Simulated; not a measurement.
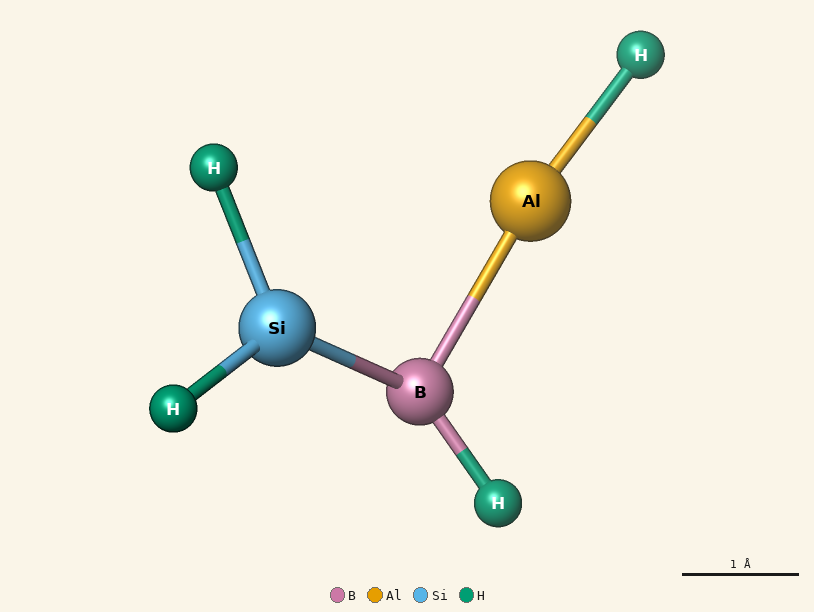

The structure as it stands in the input.

Input:

```yaml
crystal:
  periodic: [false, false, false]
  atoms:
    - {symbol: B, position_ang: [-0.863310, -0.177070, -0.494980]}
    - {symbol: Al, position_ang: [0.808310, -0.920500, -1.220140]}
    - {symbol: Si, position_ang: [-0.306640, 0.808600, 0.985820]}
    - {symbol: H, position_ang: [-1.791620, -0.904270, -0.563410]}
    - {symbol: H, position_ang: [2.095910, -1.681810, -1.933380]}
    - {symbol: H, position_ang: [1.055350, 1.419210, 1.096080]}
    - {symbol: H, position_ang: [-0.998000, 1.455840, 2.130010]}
basis:
  gaussian: {orbitals: def2-TZVP}
hamiltonian: {xc: pbe0, dispersion: d4}
relax: {f_tol: 0.005, max_steps: 200}
```

It was started with:

```sh
dft run in.yaml --threads 2 --pin off --events-out ev --progress --plain --max-ram 4352MiB
```

What the program printed (its end):

```
892 factors; their error is unknown
mean field -15206.90471213 eV, -558.8434405605 hartree, gradient 1.4e-5 eV, S^2 0.000000; 1 other end points of the search recorded, 0 dependent functions left out
the calculation of the forces begins
reference -15206.90474435 eV, -558.8434417446 hartree; 18, 18 occupied and 111, 111 virtual orbitals, 892 factors
Total energy: -15207.01670641 eV, -558.8475562745 hartree
Atom 0 at    -1.155060    -0.465109    -0.423145 Å, force    -0.000486     0.000202     0.000593 eV/Å
Atom 1 at     0.789008    -0.632221    -0.870167 Å, force    -0.001800    -0.000022     0.000592 eV/Å
Atom 2 at    -0.377500     0.648013     0.837978 Å, force     0.000432     0.000514     0.000229 eV/Å
Atom 3 at    -2.241507    -0.825753    -0.726995 Å, force    -0.000073    -0.000070    -0.000300 eV/Å
Atom 4 at     2.272538    -0.879302    -1.356810 Å, force     0.002348    -0.000221    -0.000800 eV/Å
Atom 5 at     1.155991     0.567273     0.547254 Å, force    -0.000202    -0.000131    -0.000146 eV/Å
Atom 6 at    -0.443470     1.587099     1.991886 Å, force    -0.000218    -0.000273    -0.000168 eV/Å
Dipole moment:     0.294913     0.057509     0.033213 e Å
```

Run time: the PBE0-D4/def2-TZVP relaxation behind this (7 atoms in its input) took 35 s of wall time on 2 threads of Arm Neoverse V2. The host was shared, and the program was a development build.
